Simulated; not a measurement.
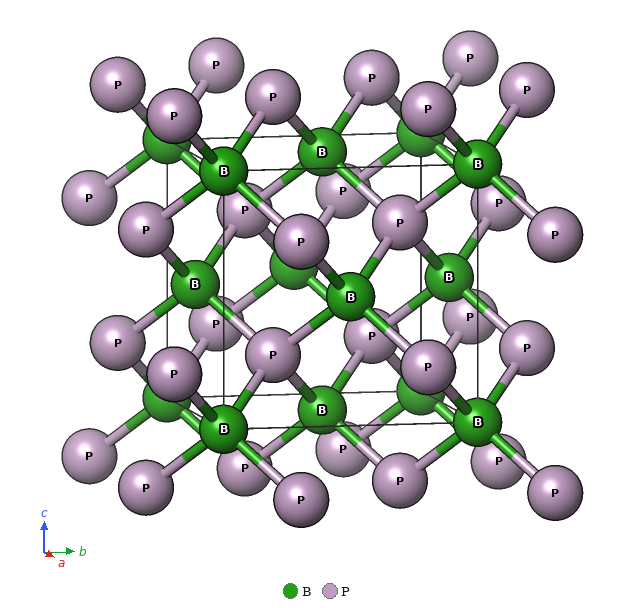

The image is a ball-and-stick drawing of a crystal, viewed slightly off an axis. The conventional unit cell is drawn as a box. Outside the box, the atoms bonded to those within are drawn.

BP, space group F-43m (No. 216), a = 4.62 Å, b = 4.62 Å, c = 4.62 Å, α = 90.00°, β = 90.00°, γ = 90.00°.

Method used: DFT LDA, scalar-relativistic, plane waves, PAW. It ran with wavefunction cutoff 420 eV, k-points about 0.24 Å⁻¹ apart, Gaussian smearing of 0.02 eV, no spin polarisation.

Is the electronic structure metallic or gapped?

A semiconductor at this level, with a gap of 1.25 eV on the k-mesh (the true edges may lie between mesh points, so the gap can be somewhat smaller).

Under what pressure is the structure?

The computed pressure is -12.5 GPa (stretched: it would shrink).

The cell started as a structure type filled with these elements by a generator (whether the compound takes this form wasn't checked). Earlier steps of the study may have refined or changed the cell and positions. It went into a calculation with the program.

At this level of theory the cell isn't at rest (stretched, at -12 GPa), so its distances can differ from those at equilibrium, the more so the softer the solid.

The LDA single point behind this (2 atoms in its input) took 5.3 s on one thread of Intel Xeon at 2.5 GHz (Skylake/Cascade Lake), with a peak memory of 0.3 GiB. Command: `dft run input.yaml --threads 1 --pin off --max-ram 2560MiB --backend cpu --events-out ev --progress --plain --runs-dir out`. The host was shared with other jobs. The program was a development build.
